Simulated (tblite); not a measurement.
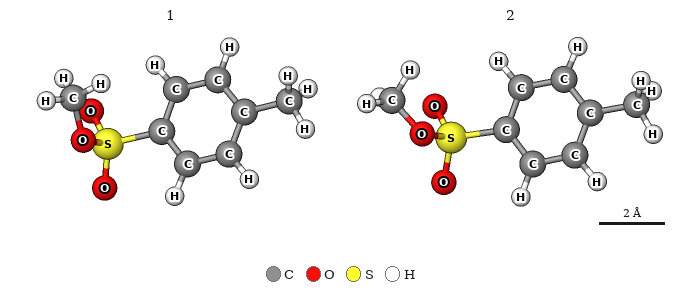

Two geometries of C₈H₁₀O₃S, drawn at one scale. One is the start of a relaxation, the other its converged end. The picture is a ball-and-stick view, seen face on.

Computed with tblite 0.8.0, GFN2-xTB geometry optimisation, gas phase. 

> Which of the two is the end point?

Structure 1 is the relaxed one. An H atom moves most after the best rigid fit: 1.17 Å. By element the largest moves are H 1.17 Å, C 0.71 Å, S 0.42 Å, O 0.38 Å. Some distances before and after: O–S 1.519 → 1.424 Å, O–S 1.487 → 1.433 Å, O–S 1.670 → 1.620 Å, C–C 1.364 → 1.393 Å. Bond angles that change, for instance: O–S–O 106.8° → 119.6°, O–S–C 109.2° → 101.0°, C–O–S 109.0° → 116.2°. Groups turn about O–S by about 40°. After 134 geometry steps the energy has fallen by 19.6 kcal/mol.

The GFN2-xTB geometry optimisation behind this (22 atoms in its input) took 1.3 s of wall time on 2 threads of AMD EPYC 9R14, with a peak memory of 0.18 GiB. The host was shared with other jobs, which can slow a run.
